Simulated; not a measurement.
# Al3B2N: from a guess to a relaxed structure

Where does this trial cell of Al3B2N go when cell and atoms are let free?

Program: an electronic-structure code. Level of theory: DFT PBE, scalar-relativistic, plane waves, PAW. These are calculated values, not measurements.

1 further run of the same task is left out (it didn't finish).

## (1) Starting point

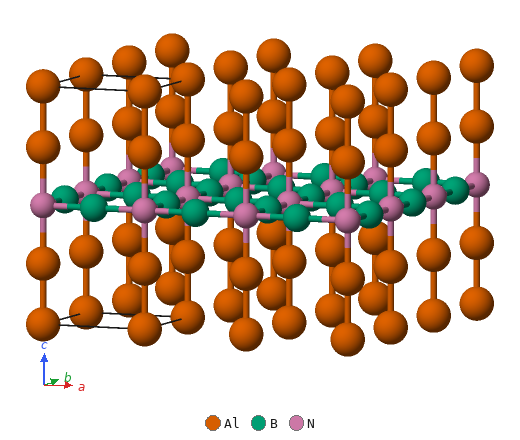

Start, viewed slightly off an axis; aluminium orange, boron teal, nitrogen pink. 3×3×1 cells are drawn. Atoms on the faces are drawn again on the opposite ones.

As a file:

```xyz
6
Lattice="3.4278 0.0000 0.0000 0.0000 3.4278 0.0000 0.0000 0.0000 7.4465" Properties=species:S:1:pos:R:3 pbc="T T T"
Al    0.0000    0.0000    5.5460
Al    0.0000    0.0000    1.9005
Al    0.0000    0.0000    0.0000
B     0.0000    1.7139    3.7232
B     1.7139    0.0000    3.7232
N     0.0000    0.0000    3.7232
```

The cell is invented: random cell by space group and Wyckoff sites (P4/mmm, No. 123). Lengths come from tabulated atomic sizes and are only a guess.

## (2) A first look at the guess

input.yaml reads:

```yaml
crystal:
  lattice:
    - [3.42783533, 0.0, 0.0]
    - [0.0, 3.42783533, 0.0]
    - [0.0, 0.0, 7.44647332]
  atoms:
    - { symbol: Al, position: [0.0, 0.0, 0.74478288] }
    - { symbol: Al, position: [0.0, 0.0, 0.25521712] }
    - { symbol: Al, position: [0.0, 0.0, 0.0] }
    - { symbol: B, position: [0.0, 0.5, 0.5] }
    - { symbol: B, position: [0.5, 0.0, 0.5] }
    - { symbol: "N", position: [0.0, 0.0, 0.5] }
basis:
  ecutwfc: 420
kpoints:
  mp_grid: { grid: [6, 6, 4] }
hamiltonian:
  xc: pbe
scf:
  occupations: { method: gaussian, width: 0.1 }
  lower_state_search: "off"
output:
  forces: true
  stress: true
  eigenvalues: true
```

Launch:

```sh
$ dft run input.yaml --threads 1 --pin off --max-ram 2560MiB --backend cpu --events-out ev --progress --plain --runs-dir out
```

Log, shortened:

```text
Warning: RAYON_NUM_THREADS=1 ignored (pool sized by the plan → 1); use --threads N
[...]
Pseudopotentials: kind: paw
Pseudopotential: Al, paw, valence charge 3, recommended cutoff 420 eV (normal), Al.paw
Pseudopotential: B, paw, valence charge 3, recommended cutoff 420 eV (normal), B.paw
Pseudopotential: N, paw, valence charge 5, recommended cutoff 420 eV (normal), N.paw
Functional definition: PBE
[...]
Crystal: 6 atoms, lattice volume = 87.496 Å³
Basis set: ecut = 420 eV, 1709 PW (Γ), exchange–correlation on 48×48×100 points (8 copies of the dense FFT grid, shifted against one another)
Bands: 16, of which v1, the nominal top of the filled ones, is band 10 counted from 1 (9 counted from 0)
Symmetry: 16 space group operations
[...]
--- Forces (eV/Å), atoms counted from 1 ---
  atom   1  Al     0.00000000     0.00000000    -9.80641155
  atom   2  Al     0.00000000     0.00000000     9.80641155
  atom   3  Al    -0.00000000     0.00000000     0.00000000
  atom   4  B      0.00000000     0.00000000     0.00000000
  atom   5  B     -0.00000000    -0.00000000     0.00000000
  atom   6  N     -0.00000000    -0.00000000     0.00000000
[...]
--- Stress (GPa, compression-positive) ---
       -4.670801       0.000000       0.000000
        0.000000      -4.670801       0.000000
        0.000000       0.000000      84.032872
  P = ⅓ Tr σ = 24.8971 GPa (248.971 kbar)
--- Band table (eV; the first three rows and the last of 30) ---
  k-point 0: bands = ["-13.4625", "-3.8435", "-2.9862", "-2.9862", "-2.2824", "1.6883", "1.7882", "4.4516", "7.0271", "7.3353", "7.8856", "8.8665", "8.8665", "9.9186", "9.9186", "10.2917"]
[...]
```

It took 2.3 s on 1 thread of Arm Neoverse V2, shared host; peak memory 0.33 GiB.

The probe gives pressure 24.9 GPa, largest force 9.81 eV/Å, gap on this mesh none (metal). A guess like this is first relaxed loosely on the coarse mesh.

## (3) Spin check on a coarse mesh

Edit input.yaml of step 2 so:

```diff
@@ -11,3 +11,3 @@
     - { symbol: B, position: [0.5, 0.0, 0.5] }
-    - { symbol: "N", position: [0.0, 0.0, 0.5] }
+    - { symbol: "N", position: [0.0, 0.0, 0.5], spin: 1.0 }
 basis:
@@ -25 +25,4 @@
   eigenvalues: true
+  populations: true
+magnetization:
+  spin_polarized: true
```

Launch:

```sh
$ dft run input.yaml --threads 1 --pin off --max-ram 2560MiB --backend cpu --events-out ev --progress --plain --runs-dir out
```

Log, shortened:

```text
[...]
SCF converged after 16 iterations
Magnetization: 0.0000 μB (10.0000 up, 10.0000 down)
Absolute magnetization: 0.0000 μB (∫|ρ↑−ρ↓|, with the PAW one-centre terms)
Spin contamination: 0.0000 ħ² per cell (⟨S²⟩ above its minimum at these occupations)
[...]
--- Löwdin populations: 6 sites ---
  site symbol       q [e]    m [muB]
     0     Al      2.4696     0.0000
     1     Al      2.4696     0.0000
     2     Al      3.0755     0.0000
     3      B      3.1190     0.0000
     4      B      3.1190     0.0000
     5      N      5.5419     0.0000
  spilling = 0.010269 (of n_electrons = 20.000000)
```

Run time: 8.4 s. Hardware: 1 thread of Arm Neoverse V2, shared host; peak memory 0.36 GiB.

Per atom:

```
atom  Löwdin electrons
 Al1              2.47
 Al2              2.47
 Al3              3.08
  B4              3.12
  B5              3.12
  N6              5.54
```

The Löwdin counts miss 0.21 of the 20 electrons, which the atomic orbitals do not span, so they are no charges.

The same cell is solved with trial moments on N. The largest site moment that stays is 0.00 μB and the cell's total 0.00 μB. The workflow keeps spin only above 0.25 μB on a site, so the next run goes without spin.

(Part 1 of 3 ends here.)
